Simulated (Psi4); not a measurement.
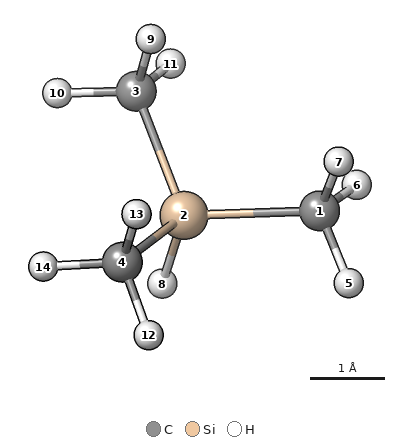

The starting structure (ball-and-stick view, seen at a tilt; atoms are numbered from 1 in the order of the input). Bond lengths as drawn: C–H 1.09 Å, C–Si 1.87 Å and H–Si 1.49 Å.

**Run report: C3H10Si, molecular dynamics (part 1 of 3)**

System: C3H10Si, SMILES C[SiH](C)C.
Method: M06-2X/def2-SVP, RKS (Psi4 1.11).

The geometry comes from this level: PBE0-D4/def2-TZVP.

**Input (c3h10si_ase.py)**
```python
import numpy as np
from ase.calculators.psi4 import Psi4
from ase import Atoms
from ase import units
from ase.md.velocitydistribution import MaxwellBoltzmannDistribution, Stationary
from ase.md.verlet import VelocityVerlet

mol = Atoms(['C', 'Si', 'C', 'C', 'H', 'H', 'H', 'H', 'H', 'H', 'H', 'H', 'H', 'H'], positions=[
    [-0.956800, 1.082600, -1.038400],
    [-0.338800, -0.014600, 0.348900],
    [1.239400, 0.684100, 1.077800],
    [-0.051300, -1.756700, -0.277600],
    [-1.888100, 0.697200, -1.460900],
    [-1.145900, 2.098700, -0.683100],
    [-0.221600, 1.141300, -1.845900],
    [-1.379500, -0.059300, 1.420400],
    [2.029000, 0.733500, 0.322800],
    [1.601800, 0.063500, 1.901200],
    [1.081800, 1.694100, 1.464300],
    [-0.968800, -2.184000, -0.689800],
    [0.706900, -1.767300, -1.065700],
    [0.291900, -2.413100, 0.526000],
])
calc = Psi4(atoms=mol, method='m06-2x', basis='def2-SVP', memory='1600MB', num_threads=1, charge=0, multiplicity=1, label='calc')
mol.calc = calc

MaxwellBoltzmannDistribution(mol, temperature_K=600.0, rng=np.random.default_rng(242))
Stationary(mol)
dyn = VelocityVerlet(mol, 0.5 * units.fs)
def show():
    ep, ek = mol.get_potential_energy(), mol.get_kinetic_energy()
    print(f'step {dyn.nsteps:3d}  Epot {ep:14.6f}  Ekin {ek:9.6f}  Etot {ep + ek:14.6f} eV  T {mol.get_temperature():7.1f} K')
dyn.attach(show)
dyn.run(25)
```

Run on 1 thread of AMD EPYC (Zen 5), 32 GiB of memory available, shared host.

Launched with:
```bash
python c3h10si_ase.py
```

**What the program printed**
```
gradient() will perform analytic gradient computation.

   => Loading Basis Set <=

    Name: DEF2-SVP
    Role: ORBITAL
    Keyword: BASIS

         ---------------------------------------------------------
                                   SCF
                              RKS Reference
                        1 Threads,   1525 MiB Core
         ---------------------------------------------------------

  ==> Geometry <==

    Molecular point group: c1
    Full point group: C1

    Geometry (in Angstrom), charge = 0, multiplicity = 1:

       Center              X                  Y                   Z               Mass
    ------------   -----------------  -----------------  -----------------  -----------------
         C           -0.934268489704     1.041862445804    -1.111764661882    12.000000000000
         SI          -0.282832734945    -0.038932114130     0.251447576088    27.976926534650
         C            1.371176774788     0.800250694143     0.961245494897    12.000000000000
         C            0.109767155710    -1.797644623063    -0.390351915595    12.000000000000
         H           -1.712345904649     0.721911531501    -1.701994022490     1.007825032230
         H           -1.197018710710     2.045260053951    -0.656661086957     1.007825032230
         H           -0.073010113569     1.147305433538    -1.757057850768     1.007825032230
         H           -1.129233744974     0.296611879356     1.485933592143     1.007825032230
         H            2.368813284432     0.851119302289     0.531999352414     1.007825032230
         H            1.432469382832     0.211952976308     1.826388815081     1.007825032230
         H            1.102688949079     1.758416649955     1.343433369080     1.007825032230
         H           -0.755564163826    -2.183380493422    -0.865946621877     1.007825032230
         H            0.889486351344    -1.725225639463    -1.169443881861     1.007825032230
         H            0.415897404509    -2.572706666364     0.423296882707     1.007825032230

  Running in c1 symmetry.

  Rotational constants: A =      0.17641  B =      0.16644  C =      0.10128 [cm^-1]
  Rotational constants: A =   5288.62879  B =   4989.68545  C =   3036.24534 [MHz]
  Nuclear repulsion =  172.953839931198843

  Charge       = 0
  Multiplicity = 1
  Electrons    = 42
  Nalpha       = 21
  Nbeta        = 21

  ==> Algorithm <==

  SCF Algorithm Type is DF.
  DIIS enabled.
  MOM disabled.
  Fractional occupation disabled.
  Guess Type is SAD.
  Energy threshold   = 1.00e-08
  Density threshold  = 1.00e-08
  Integral threshold = 1.00e-12

  ==> Primary Basis <==

  Basis Set: DEF2-SVP
    Blend: DEF2-SVP
    Number of shells: 56
    Number of basis functions: 110
    Number of Cartesian functions: 114
    Spherical Harmonics?: true
    Max angular momentum: 2

  ==> DFT Potential <==

   => LibXC <=

    Version 7.1.2

   => Composite Functional: M06-2X <=

    Deriv               =              1
    GGA                 =           TRUE
    Meta                =           TRUE

    Exchange Hybrid     =           TRUE
    MP2 Hybrid          =          FALSE

   => Exchange Functionals <=

    1.0000   XC_HYB_MGGA_X_M06_2X

   => Exact (HF) Exchange <=

    0.5400               HF

   => Correlation Functionals <=

    1.0000   XC_MGGA_C_M06_2X

   => LibXC Density Thresholds  <==

    XC_MGGA_C_M06_2X:  1.00E-12
    XC_HYB_MGGA_X_M06_2X:  1.00E-15

   => Molecular Quadrature <=

    Radial Scheme          =       TREUTLER
    Pruning Scheme         =           NONE
    Nuclear Scheme         =       TREUTLER

    Blocking Scheme        =         OCTREE
    BS radius alpha        =              1
    Pruning alpha          =              1
    Radial Points          =             75
    Spherical Points       =            302
    Total Points           =         299954
    Total Blocks           =           2262
    Max Points             =            256
    Max Functions          =            109
    Weights Tolerance      =       1.00E-15

   => Loading Basis Set <=

    Name: (DEF2-SVP AUX)
    Role: JKFIT
    Keyword: DF_BASIS_SCF

  ==> Integral Setup <==

  DFHelper Memory: AOs need 0.052 GiB; user supplied 0.052 GiB.
  SCF_SUBTYPE=INCORE selected. In-core MEM_DF algorithm will be used.
  Using in-core AOs.

  ==> MemDFJK: Density-Fitted J/K Matrices <==

    J tasked:                   Yes
    K tasked:                   Yes
    wK tasked:                   No
    Memory [MiB]:                53
    Algorithm:                 Core
    Schwarz Cutoff:           1E-12
    Mask sparsity (%):       1.0744
    Fitting Condition:        1E-10

   => Auxiliary Basis Set <=

  Basis Set: (DEF2-SVP AUX)
    Blend: DEF2-UNIVERSAL-JKFIT
    Number of shells: 173
    Number of basis functions: 533
    Number of Cartesian functions: 622
    Spherical Harmonics?: true
    Max angular momentum: 4

  Cached 50.0% of DFT collocation blocks in 0.895 [GiB].

  Minimum eigenvalue in the overlap matrix is 4.0803593864E-03.
  Reciprocal condition number of the overlap matrix is 6.9700879098E-04.
    Using symmetric orthogonalization.

  ==> Pre-Iterations <==

  SCF Guess: Superposition of Atomic Densities via on-the-fly atomic UHF (no occupation information).

   -------------------------
    Irrep   Nso     Nmo
   -------------------------
     A        110     110
   -------------------------
    Total     110     110
   -------------------------

  ==> Iterations <==

                           Total Energy        Delta E     RMS |[F,P]|

   @DF-RKS iter SAD:  -408.83519035477718   -4.08835e+02   0.00000e+00
   @DF-RKS iter   1:  -409.18101988300162   -3.45830e-01   7.56890e-03 DIIS/ADIIS
   @DF-RKS iter   2:  -409.27850391824614   -9.74840e-02   6.34204e-03 DIIS/ADIIS
   @DF-RKS iter   3:  -409.54961723412293   -2.71113e-01   2.68388e-04 DIIS/ADIIS
   @DF-RKS iter   4:  -409.55018216167190   -5.64928e-04   8.05163e-05 DIIS
   @DF-RKS iter   5:  -409.55023105352950   -4.88919e-05   2.16986e-05 DIIS
   @DF-RKS iter   6:  -409.55023392724468   -2.87372e-06   8.22547e-06 DIIS
   @DF-RKS iter   7:  -409.55023438963258   -4.62388e-07   8.56224e-07 DIIS
   @DF-RKS iter   8:  -409.55023439816176   -8.52918e-09   1.39346e-07 DIIS
   @DF-RKS iter   9:  -409.55023439835179   -1.90028e-10   4.94571e-08 DIIS
   @DF-RKS iter  10:  -409.55023439837015   -1.83604e-11   1.77424e-08 DIIS
   @DF-RKS iter  11:  -409.55023439837231   -2.16005e-12   4.81460e-09 DIIS
  Energy and wave function converged.

  ==> Post-Iterations <==

   Electrons on quadrature grid:
      Ntotal   =   42.0000230668 ; deviation = 2.307e-05

    Orbital Energies [Eh]
    ---------------------

    Doubly Occupied:

       1A    -67.009231     2A    -10.544041     3A    -10.521926
       4A    -10.512795     5A     -5.545336     6A     -3.858184
       7A     -3.857616     8A     -3.857019     9A     -0.796785
      10A     -0.762466    11A     -0.756847    12A     -0.544700
      13A     -0.484282    14A     -0.472949    15A     -0.469174
      16A     -0.456498    17A     -0.449797    18A     -0.437976
      19A     -0.370373    20A     -0.352304    21A     -0.335187

    Virtual:

      22A      0.076813    23A      0.088988    24A      0.106050
      25A      0.138852    26A      0.156838    27A      0.162327
      28A      0.165800    29A      0.174083    30A      0.185070
      31A      0.195043    32A      0.203710    33A      0.206986
      34A      0.229873    35A      0.328501    36A      0.372386
      37A      0.391015    38A      0.406573    39A      0.455642
      40A      0.478104    41A      0.557629    42A      0.564953
      43A      0.578123    44A      0.592643    45A      0.617176
      46A      0.625918    47A      0.637422    48A      0.666342
      49A      0.686310    50A      0.690760    51A      0.708551
      52A      0.714525    53A      0.724733    54A      0.751346
      55A      0.754340    56A      0.764592    57A      0.779405
      58A      0.784396    59A      0.809228    60A      0.880113
      61A      0.890588    62A      0.924942    63A      0.974028
      64A      0.989208    65A      1.003633    66A      1.248656
      67A      1.272789    68A      1.294814    69A      1.372095
      70A      1.377336    71A      1.457500    72A      1.570963
      73A      1.594420    74A      1.626700    75A      1.631493
      76A      1.716956    77A      1.743238    78A      1.767805
      79A      1.792608    80A      1.812311    81A      1.830669
      82A      1.858898    83A      1.869000    84A      1.903855
      85A      1.937114    86A      1.971627    87A      1.996760
      88A      2.015318    89A      2.042443    90A      2.053280
      91A      2.071514    92A      2.122830    93A      2.243170
      94A      2.281083    95A      2.342078    96A      2.418162
      97A      2.473282    98A      2.476222    99A      2.496479
     100A      2.520718   101A      2.540522   102A      2.651533
     103A      2.731835   104A      2.761794   105A      2.878416
     106A      2.931047   107A      2.976669   108A      3.003109
     109A      3.050557   110A      3.074553

    Final Occupation by Irrep:
              A
    DOCC [    21 ]
    NA   [    21 ]
    NB   [    21 ]

  @DF-RKS Final Energy:  -409.55023439837231

   => Energetics <=

    Nuclear Repulsion Energy =            172.9538399311988428
    One-Electron Energy =                -904.3182118493092503
    Two-Electron Energy =                 341.3429159765590271
    DFT Exchange-Correlation Energy =     -19.5287784568208629
    Empirical Dispersion Energy =           0.0000000000000000
    VV10 Nonlocal Energy =                  0.0000000000000000
    Total Energy =                       -409.5502343983723108

Computation Completed

Properties will be evaluated at   0.000000,   0.000000,   0.000000 [a0]

Properties computed using the SCF density matrix

 Multipole Moments:

 ------------------------------------------------------------------------------------
     Multipole            Electronic (a.u.)      Nuclear  (a.u.)        Total (a.u.)
 ------------------------------------------------------------------------------------

 L = 1.  Multiply by 2.5417464519 to convert [e a0] to [Debye]
 Dipole X            :         -1.3065049            1.2520892           -0.0544156
 Dipole Y            :         -0.7515794            0.5159454           -0.2356340
 Dipole Z            :          0.2686121           -0.5007999           -0.2321878
 Magnitude           :                                                    0.3352546

 ------------------------------------------------------------------------------------

	total time  =         17 seconds =       0.28 minutes

         ------------------------------------------------------------
                                   SCF GRAD
         ------------------------------------------------------------

  ==> Geometry <==

    Molecular point group: c1
    Full point group: C1

    Geometry (in Angstrom), charge = 0, multiplicity = 1:

       Center              X                  Y                   Z               Mass
    ------------   -----------------  -----------------  -----------------  -----------------
         C           -0.934268489704     1.041862445804    -1.111764661882    12.000000000000
         SI          -0.282832734945    -0.038932114130     0.251447576088    27.976926534650
         C            1.371176774788     0.800250694143     0.961245494897    12.000000000000
         C            0.109767155710    -1.797644623063    -0.390351915595    12.000000000000
         H           -1.712345904649     0.721911531501    -1.701994022490     1.007825032230
         H           -1.197018710710     2.045260053951    -0.656661086957     1.007825032230
         H           -0.073010113569     1.147305433538    -1.757057850768     1.007825032230
         H           -1.129233744974     0.296611879356     1.485933592143     1.007825032230
         H            2.368813284432     0.851119302289     0.531999352414     1.007825032230
         H            1.432469382832     0.211952976308     1.826388815081     1.007825032230
         H            1.102688949079     1.758416649955     1.343433369080     1.007825032230
         H           -0.755564163826    -2.183380493422    -0.865946621877     1.007825032230
         H            0.889486351344    -1.725225639463    -1.169443881861     1.007825032230
         H            0.415897404509    -2.572706666364     0.423296882707     1.007825032230

  Nuclear repulsion =  172.953839931198843

  ==> Basis Set <==

  Basis Set: DEF2-SVP
    Blend: DEF2-SVP
    Number of shells: 56
    Number of basis functions: 110
    Number of Cartesian functions: 114
    Spherical Harmonics?: true
    Max angular momentum: 2

  ==> DFJKGrad: Density-Fitted SCF Gradients <==

    Gradient:                    1
    J tasked:                  Yes
    K tasked:                  Yes
    wK tasked:                  No
    Integrals threads:           1
    Memory [MiB]:             1144
    Schwarz Cutoff:          1E-12
    Fitting Condition:       1E-10

   => Auxiliary Basis Set <=

  Basis Set: (DEF2-SVP AUX)
    Blend: DEF2-UNIVERSAL-JKFIT
    Number of shells: 173
    Number of basis functions: 533
    Number of Cartesian functions: 622
    Spherical Harmonics?: true
    Max angular momentum: 4

  ==> DFT Potential <==

   => LibXC <=

    Version 7.1.2

   => Composite Functional: M06-2X <=

    Deriv               =              1
    GGA                 =           TRUE
    Meta                =           TRUE

    Exchange Hybrid     =           TRUE
    MP2 Hybrid          =          FALSE

   => Exchange Functionals <=

    1.0000   XC_HYB_MGGA_X_M06_2X

   => Exact (HF) Exchange <=

    0.5400               HF

   => Correlation Functionals <=

    1.0000   XC_MGGA_C_M06_2X

   => LibXC Density Thresholds  <==

    XC_MGGA_C_M06_2X:  1.00E-12
    XC_HYB_MGGA_X_M06_2X:  1.00E-15

   => Molecular Quadrature <=

    Radial Scheme          =       TREUTLER
    Pruning Scheme         =           NONE
    Nuclear Scheme         =       TREUTLER

    Blocking Scheme        =         OCTREE
    BS radius alpha        =              1
    Pruning alpha          =              1
    Radial Points          =             75
    Spherical Points       =            302
    Total Points           =         299954
    Total Blocks           =           2262
    Max Points             =            256
    Max Functions          =            109
    Weights Tolerance      =       1.00E-15

  -Total Gradient:
     Atom            X                  Y                   Z
    ------   -----------------  -----------------  -----------------
       1       -0.030308552081    -0.032876848001    -0.036447803528
       2       -0.031742030048    -0.020932412541    -0.016033627719
       3        0.027133131879     0.014213813559     0.028785256998
       4       -0.018453043754     0.006258937833    -0.040144843843
       5        0.045897614689     0.020292766138     0.028279367622
       6       -0.006472826380     0.016725633530     0.010306378000
       7       -0.009515828811    -0.008334047730     0.010452723882
       8       -0.001910488983     0.018204657895     0.009821906078
       9       -0.001254480195     0.003222274123     0.012961210507
      10       -0.010311631438     0.023528891439    -0.036567920672
      11        0.006621930255    -0.025308675196    -0.003844523734
      12        0.024597892519     0.012576139075     0.012979408135
      13       -0.000751913072    -0.001042800434    -0.005890701723
      14        0.006008810475    -0.026681739151     0.025012035144

	total time  =          2 seconds =       0.03 minutes
```
